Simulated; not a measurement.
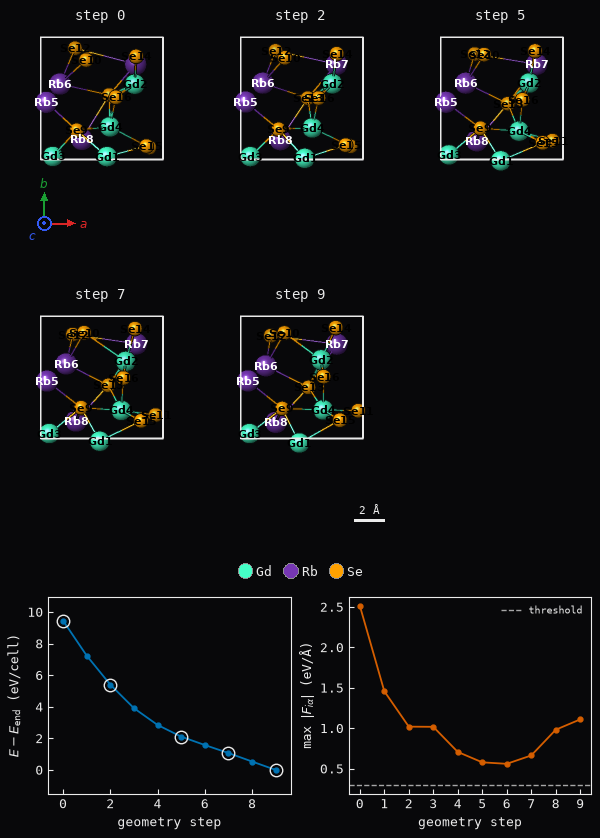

Frames of a relaxation of an amorphous cell of composition RbGdSe₂ (coarse preliminary run), marked on the history of the run. The picture is a ball-and-stick view of the cell of the calculation, seen along the c axis.

Theory: DFT PBEsol, scalar-relativistic, plane waves, PAW. (plane-wave cutoff 420 eV; k-point mesh 1 × 1 × 1; occupations gaussian; smearing width 0.1 eV; collinear spin; atoms relaxed in a fixed cell; force threshold 0.3 eV/Å; at most 10 steps)

Q: Describe the path.

A: The relaxation stopped without meeting its thresholds, so the last structure isn't shown to be converged. It used up its limit of 10 steps. The energy falls by 9.454 eV per cell of the calculation in 9 geometry steps. Largest force component: 2.5 eV/Å at the start, 1.1 eV/Å at the end. The largest move is that of Se11, 1.44 Å roughly along [1 2 1]. By element the largest moves are Se 1.44 Å, Gd 1.20 Å, Rb 0.50 Å. The cell doesn't change. Near-neighbour distances that change, for instance: Rb7–Se11 3.655 → 5.203 Å, Gd2–Rb6 3.312 → 4.850 Å, Se10–Se16 3.336 → 4.544 Å, Gd4–Se14 4.061 → 2.909 Å. New bonds form, among them: Gd2–Se10 (4.18 → 3.13 Å), Gd4–Se14 (4.06 → 2.91 Å), Gd4–Se15 (4.14 → 3.00 Å), Rb6–Se11 (4.90 → 3.79 Å). Bonds break, among them: Rb7–Se11 (3.65 → 5.20 Å). Bond angles that change, for instance: Gd1–Se14–Gd2 139.0° → 91.3°, Se10–Gd3–Se15 122.1° → 167.5°, Se9–Gd3–Se11 131.3° → 91.5°. From step 0 to 2: Se9 moves most (0.37 Å), energy −4.055 eV per cell of the calculation. From step 2 to 5: Gd4 moves most (0.52 Å), energy −3.291 eV per cell of the calculation. From step 5 to 7: Se11 moves most (0.39 Å), energy −1.038 eV per cell of the calculation. From step 7 to 9: Se11 moves most (0.40 Å), energy −1.070 eV per cell of the calculation.

```
step  E − E(0), meV/atom  largest force component, eV/Å
   0                0.00                         2.5154
   1             -138.45                         1.4580
   2             -253.46                         1.0198
   3             -346.55                         1.0179
   4             -412.87                         0.7072
   5             -459.15                         0.5788
   6             -492.32                         0.5603
   7             -524.04                         0.6637
   8             -557.64                         0.9818
   9             -590.90                         1.1100
```

Limits of the set-up: the periodic images lie only 8.4 Å apart, so the values are limited by the cell's size.

Timing: the PBEsol relaxation behind this (16 atoms in its input) lasted 27 s of wall time on 8 threads of Intel Xeon Platinum 8581C (Emerald Rapids), with a peak memory of 1.1 GiB. The command was `dft run input.yaml --threads 8 --pin off --max-ram 14336MiB --backend cpu --events-out ev --progress --plain --runs-dir out`. The host was shared, so the time is rough. The program was a development build.
